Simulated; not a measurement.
**Rh (111), fcc: biaxial strain and the free axis**

A thin film takes the in-plane lattice of its substrate and is free along the normal. How do the free axis and the stress follow the misfit? The strained cell has c along the film normal; unstrained it is a = 2.6729 Å, b = 2.6729 Å, c = 6.5473 Å, α = 90.00°, β = 90.00°, γ = 120.00°, with 3 atoms.

Calculated with an electronic-structure code, PBEsol, PAW files of the set soft_1, cutoff 600 eV, Fermi–Dirac smearing 0.05 eV, k-mesh 19×19×7, no spin polarisation, no spin-orbit coupling.

Relaxed positions at 0 %:

```
atom       x       y       z
  Rh  0.0000  0.0000  0.0000
  Rh  0.3333  0.6667  0.3333
  Rh  0.6667  0.3333  0.6667
```

```csv
ε∥ (%),a (Å),c (Å),ε⊥ (%),"σ (GPa, tension positive)"
−3,2.5927,6.6560,1.660,−23.61
−2,2.6195,6.6173,1.069,−14.89
−1,2.6462,6.5808,0.512,−7.07
0,2.6729,6.5461,−0.018,−0.09
2,2.7264,6.4796,−1.034,11.49
3,2.7531,6.4466,−1.539,16.18
```

**Question.** A film of this kind shows the reflection with d = c/6 at 2θ = 90.418° (Cu Kα1, λ = 1.5406 Å). What are its in-plane strain and stress?

Least squares with y = y0 + y1 ε + y2 ε² (ε in %) gives ε⊥ = −0.021 + (−0.5306) ε + (0.0092) ε² and σ = −0.07 + (6.619) ε + (−0.405) ε² GPa. The linear terms put the ratio of free to applied strain at −0.531 and the biaxial modulus at 662 GPa.

Bragg's law gives c = 6λ/(2 sin θ) = 6.5125 Å, so ε⊥ = −0.532 %. Solving the quadratic for the root near zero gives ε∥ = 0.98 % and σ = 6.01 GPa. The run was made at +1 % and its stress is 6.07 GPa.

The negative ε² term means that the crystal stiffens in compression and softens in tension.

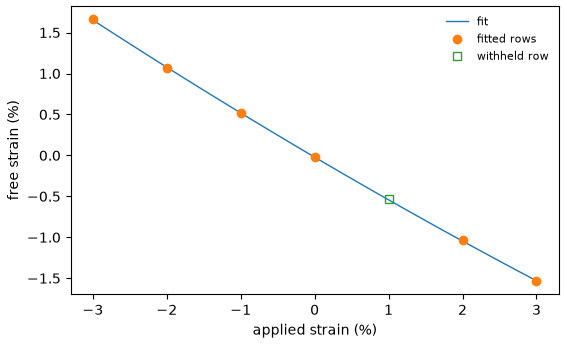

The fitted law, the rows behind it and the withheld row.

Measured cost of this study's runs, whether or not they are used above (cell relaxation, PBEsol, Rh, cutoff 600 eV), all on 4 threads of Arm Neoverse N1, shared host:

| atoms | k-mesh | runs | wall time |
| --- | --- | --- | --- |
| 1 | 20×20×20 | 1 | 9 s |
| 3 | 19×19×7 | 7 | 36 to 42 s each |

[Logs are printed without paths, hosts, clocks, repeated set-up lines and the standing remarks that a program may print on its own settings, such as how far it seeks lower states.]
